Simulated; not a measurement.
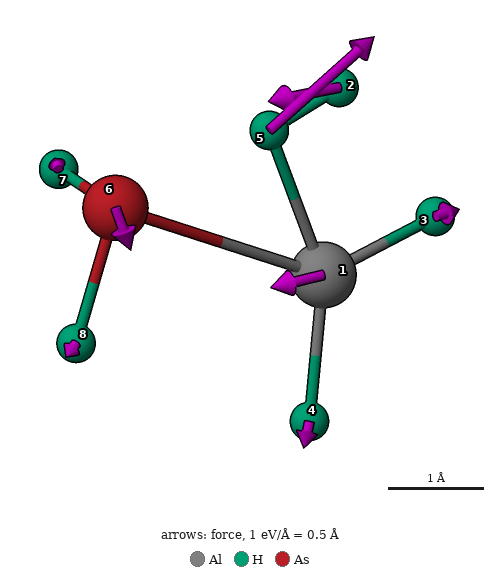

Starting geometry of AlAsH$_{6}$ with the computed forces as purple arrows. A ball-and-stick model, seen at a tilt.

The reaction that was planned forms Al1–As6, H2–H5 and breaks Al1–H2, H5–As6 (atoms numbered from 1 in input order).

Method: RKS PBE0-D4/def2-SVP. (held fixed: the distance between atoms 1 (Al) and 6 (As), the distance between atoms 2 (H) and 5 (H), the distance between atoms 1 (Al) and 2 (H), the distance between atoms 5 (H) and 6 (As), counting from 1; force threshold 0.04 eV/Å; at most 150 steps)

Is this structure relaxed? If not, where do the atoms go?

It isn't relaxed: the largest force vector, on H5, is 3.16 eV/Å. The final displacements have little in common with the starting forces (cosine between the two patterns −0.06). H3 moves most after the best rigid fit: 1.28 Å. By element the largest moves are H 1.28 Å, As 0.45 Å, Al 0.23 Å. Near-neighbour distances that change, for instance: Al1–H5 1.810 → 1.856 Å, Al1–H3 1.545 → 1.578 Å, Al1–H4 1.564 → 1.578 Å, As6–H8 1.513 → 1.523 Å. Among the angles between lasting bonds that change: H4–Al1–H5 149.6° → 109.9°, H3–Al1–As6 141.9° → 113.8°, H3–Al1–H4 113.0° → 131.7°. Over 10 accepted moves (11 points after the start) the energy falls by 1.341 eV. Largest force component left free by the constraints: 0.57 eV/Å at the start, 0.0085 eV/Å at the end. The line search rejected the trial step at point 9 of the run, counted from 0. The run took of the order of 40 core-seconds on a shared host.

Hardware: 2 threads of Intel Xeon at 2.3 GHz. The machine was shared with other jobs. The program was a development build.
